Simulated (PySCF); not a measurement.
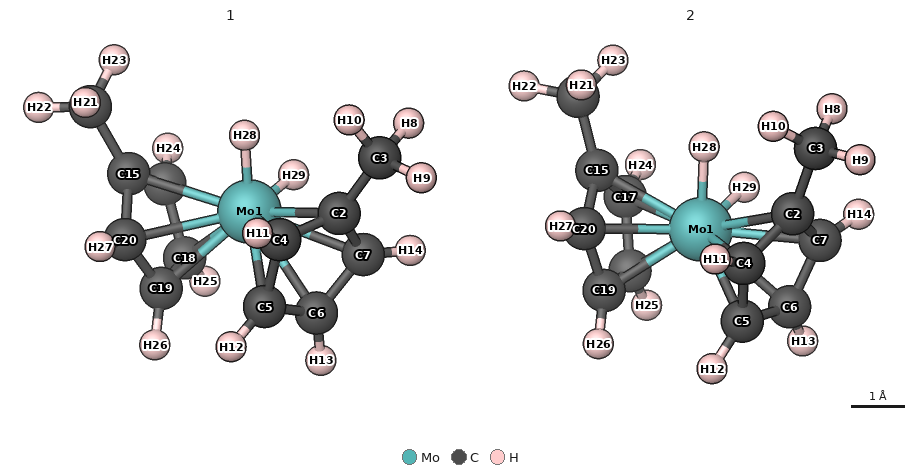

Two geometries of C12H16Mo, drawn at one scale. One is the start of a relaxation, the other its converged end. A ball-and-stick model, seen at a tilt.

Computed with PBE0-D3(BJ)/def2-SVP geometry optimisation, gas phase in PySCF 2.14.0, density-fitted response routines. 

**Which geometry has the lower energy?**

Structure 2 is the relaxed one. The start comes from GFN2-xTB. Its atoms were then displaced at random by about 0.03 Å. The largest moves after the best rigid fit, 0.77 Å, are those of H atoms. Largest moves by element: H 0.77 Å, C 0.57 Å, Mo 0.39 Å. Near-neighbour distances that change, for instance: C–Mo 2.466 → 2.267 Å, H–Mo 1.503 → 1.676 Å, C–Mo 2.463 → 2.339 Å, C–Mo 2.362 → 2.257 Å. Among the angles between lasting bonds that change: Mo–C–H 136.4° → 124.0°, Mo–C–H 134.2° → 122.1°, Mo–C–H 131.6° → 122.1°. The energy falls by 59.8 kcal/mol in 22 geometry steps. Cost: 9.1 min on 2 threads of AMD EPYC 9R45 96-Core Processor (shared host).
